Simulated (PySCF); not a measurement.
# RhCl2: relaxation and vibrations of the doublet

Aim: relax RhCl2 as a doublet from a hand-made bent geometry, check by its vibrations whether the end is a minimum, and collect its spectrum and constants.

Computed with PySCF 2.14.0. Level: PBE0, basis Rh def2-TZVP with ECP28, Cl def2-TZVP, scalar-relativistic core potentials, no spin–orbit coupling, density fitting.

## Step 1: The system as given

3 atoms, charge 0, spin multiplicity 2.

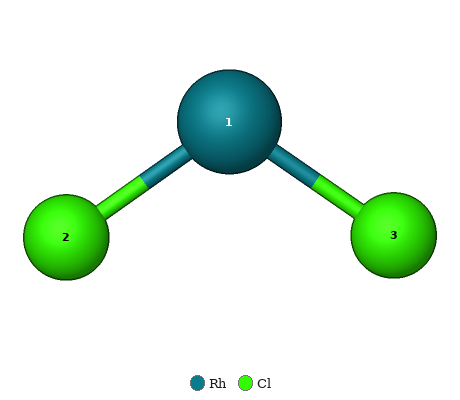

Start geometry, drawn with rhodium blue, chlorine green; atoms are numbered from 1 in the order of the file.

```xyz
3
charge 0 multiplicity 2
Rh    0.0000    0.0000   -0.5199
Cl    1.8349    0.0000    0.7649
Cl   -1.8349    0.0000    0.7649
```

## Step 2: Relaxation: bent start, doublet

The steps below are one call of a driver around PySCF. For each, scf.py gives the equivalent set-up of the SCF; relaxations use the driver's own optimiser. Before each start the driver seeks the lowest SCF state from one or more starting densities and follows internal instabilities, so scf.py alone need not reach the same state.

The program finds C2v symmetry in the start, which this walk keeps. The walk stops when the largest gradient is under 0.0003 Eh/bohr and the energy has settled too.

The input, scf.py:

```python
from pyscf import gto, scf, dft
mol = gto.M(atom='''
Rh     0.000000     0.000000    -0.519870
Cl     1.834900    -0.000000     0.764930
Cl    -1.834900     0.000000     0.764930''',
    basis={'Rh': 'def2-TZVP', 'Cl': 'def2-TZVP'},
    ecp={'Rh': 'def2-TZVP'},
    charge=0, spin=1)
mf = dft.UKS(mol, xc='PBE0')
mf.grids.atom_grid = (50, 194)
aux = {'Rh': 'def2-universal-JKFIT', 'Cl': 'def2-universal-JKFIT'}
mf = mf.density_fit(auxbasis=aux)
mf.kernel()
```

Steps of the walk:

```csv
step,energy (Eh),change (kJ/mol),largest symmetric gradient (Eh/bohr)
0,-1030.697266,0.00,0.01796
1,-1030.698785,-3.99,0.00605
2,-1030.698980,-4.50,0.00101
3,-1030.698985,-4.51,0.00018
4,-1030.698989,-4.52,0.00028
5,-1030.699003,-4.56,0.00040
6,-1030.699009,-4.57,0.00021
7,-1030.699010,-4.58,0.00004
```

The walk needed 29 s of wall time on 8 threads, shared host.

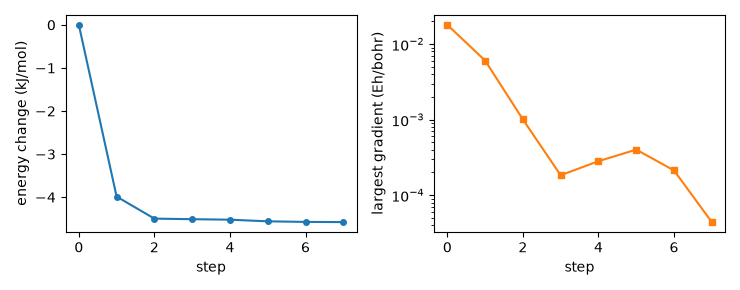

Energy and largest gradient along the walk.

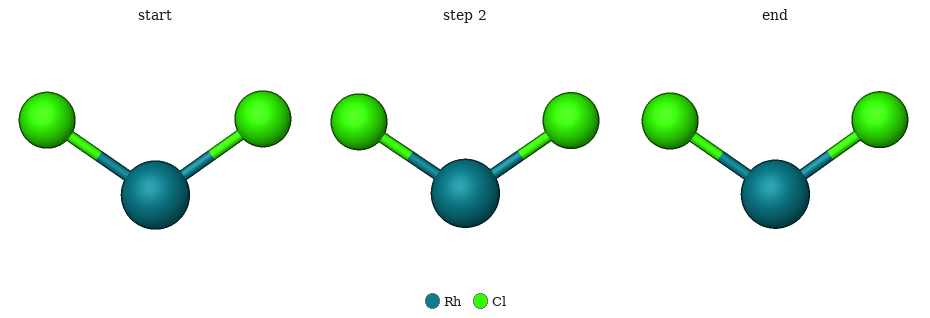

The geometry along the walk, at one scale.

It settles in C2v symmetry, 4.6 kJ/mol below the start, after 7 steps: Rh–Cl 2.182 Å (×2); Cl–Rh–Cl 109.7°.

## Step 3: Hessian and properties

On the finer grid the gradient is checked again; gradients at displacements of ±0.01 bohr then give force constants and infrared intensities.

scf.py: that of step 2 with these lines changed.

```diff
@@ -3,3 +3,3 @@
-Rh     0.000000     0.000000    -0.519870
-Cl     1.834900    -0.000000     0.764930
-Cl    -1.834900     0.000000     0.764930''',
+Rh     0.000000    -0.000000    -0.508849
+Cl     1.783481    -0.000000     0.748369
+Cl    -1.783481     0.000000     0.748369''',
@@ -10 +10 @@
-mf.grids.atom_grid = (50, 194)
+mf.grids.atom_grid = (75, 302)
```

This SCF starts from the last density.

SCF at the final geometry:

```text
init E= -1030.69917880858
[... the frontier-level lines of each cycle are left out ...]
cycle= 1 E= -1030.69917880778  delta_E= 7.96e-10  |g|= 5.91e-05  |ddm|= 6.44e-05
cycle= 2 E= -1030.69917879926  delta_E= 8.52e-09  |g|= 0.000157  |ddm|= 0.000139
cycle= 3 E= -1030.6991788098  delta_E= -1.05e-08  |g|= 7.37e-06  |ddm|= 9.79e-05
cycle= 4 E= -1030.69917881002  delta_E= -2.24e-10  |g|= 6.91e-06  |ddm|= 2.03e-05
cycle= 5 E= -1030.69917881126  delta_E= -1.24e-09  |g|= 6.79e-06  |ddm|= 0.000115
cycle= 6 E= -1030.69917881382  delta_E= -2.56e-09  |g|= 6.49e-06  |ddm|= 0.000247
cycle= 7 E= -1030.6991788246  delta_E= -1.08e-08  |g|= 5.36e-06  |ddm|= 0.00123
cycle= 8 E= -1030.69917882963  delta_E= -5.02e-09  |g|= 4.85e-06  |ddm|= 0.000753
cycle= 9 E= -1030.69917883435  delta_E= -4.72e-09  |g|= 3.59e-06  |ddm|= 0.000959
cycle= 10 E= -1030.69917883745  delta_E= -3.1e-09  |g|= 2.73e-06  |ddm|= 0.00102
cycle= 11 E= -1030.69917883806  delta_E= -6.13e-10  |g|= 2e-06  |ddm|= 0.000341
cycle= 12 E= -1030.69917883858  delta_E= -5.19e-10  |g|= 6.83e-07  |ddm|= 0.000548
cycle= 13 E= -1030.69917883861  delta_E= -2.68e-11  |g|= 3.6e-07  |ddm|= 0.000115
Extra cycle  E= -1030.69917883861  delta_E= -3.18e-12  |g|= 2.65e-07  |ddm|= 1.33e-06
converged SCF energy = -1030.69917883861  <S^2> = 0.77730945  2S+1 = 2.0271255
```

The whole step took 73 s.

Geometry: C2v; Rh–Cl 2.182 Å (×2); Cl–Rh–Cl 109.6°.

Modes, for the most abundant isotopes:

| ω (cm⁻¹) | IR (km/mol) |
| --- | --- |
| 66 | 4.7 |
| 386 | 20.5 |
| 422 | 35.8 |

No imaginary mode, so this is a minimum.

Here the density breaks the symmetry of the frame, and no labels are given.

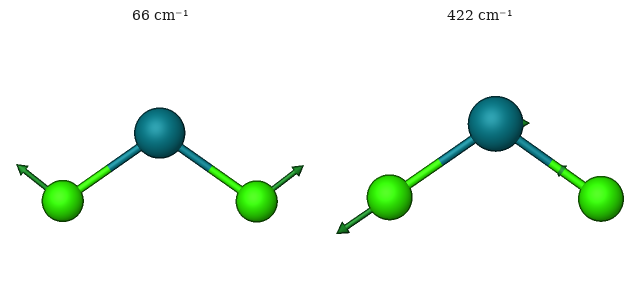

How the atoms move in 2 of the modes.

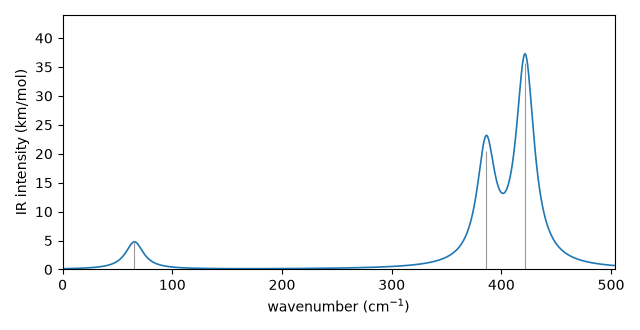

The harmonic infrared spectrum (widths in cm⁻¹). Lines are broadened to a width of 20 cm⁻¹ (Lorentzian).

Properties at this point:

```yaml
Dipole_moment: 3.23 D
Highest_occupied_level: -7.65 eV
Lowest_empty_level: -4.58 eV
Rotational_constants: 0.2561, 0.07578, 0.05848 cm⁻¹
Zero-point_energy: 5.2 kJ/mol
Principal_polarisabilities: 39.4, 55.8, 81.0 bohr³
Atomisation_energy_without_zero-point_energy: 591 kJ/mol
Principal_traceless_quadrupole_moments_about_the_centre_of_mass: -5.38, 1.93, 3.45 D Å
Entropy_at_298.15_K_and_1_bar_electronic_part_spin_only: 310.9 J/(mol K)
Heat_capacity_Cp_at_298.15_K: 53.7 J/(mol K)
Enthalpy_at_298.15_K_above_0_K: 13.63 kJ/mol
Rotational_symmetry_number: 2
Spin_squared_⟨S²⟩: 0.777
```

Populations by atom (charges in e):

```tsv
atom	Mulliken	Löwdin	polar tensor	spin (Mulliken)	Mayer order to Rh1
Rh1	0.67	-0.15	0.90	1.03	–
Cl2	-0.33	0.07	-0.42	-0.03	1.06
Cl3	-0.33	0.07	-0.49	0.00	1.06
```

Mulliken populations on Rh1 (outside its core potential): s 2.34, p 6.22, d 7.76, f 0.00.

## Step 4: Outcome

| quantity | value |
| --- | --- |
| minimum | doublet, C2v |
| geometry | Rh–Cl 2.182 Å (×2); Cl–Rh–Cl 109.6° |
| wavenumbers (cm⁻¹) | 66, 386, 422 |
| dipole moment | 3.23 D |
| highest occupied, lowest empty level (either spin) | -7.65, -4.58 eV |
| polar-tensor charge of Rh1 | +0.90 e |
| zero-point energy | 5.2 kJ/mol |
| entropy at 298.15 K | 310.9 J/(mol K) |
| atomisation energy (no zero-point energy) | 591 kJ/mol |
| ⟨S²⟩ | 0.777 |

The molecule stays C2v, as typed, and the end point is a minimum. In the infrared the band at 422 cm⁻¹ (stretch) leads. Most of the spin sits on Rh1 (Mulliken spin 1.03, against 1 for the whole molecule). Only this shape and spin were tried, so other structures or states may lie lower. The SCF density has lower symmetry than the nuclear frame. The soft modes, below some 90 cm⁻¹, carry numerical noise of tens of cm⁻¹, and the entropy with them. One determinant may miss the lowest occupation of an open d or f shell.

The search up to here took 2.1 min.
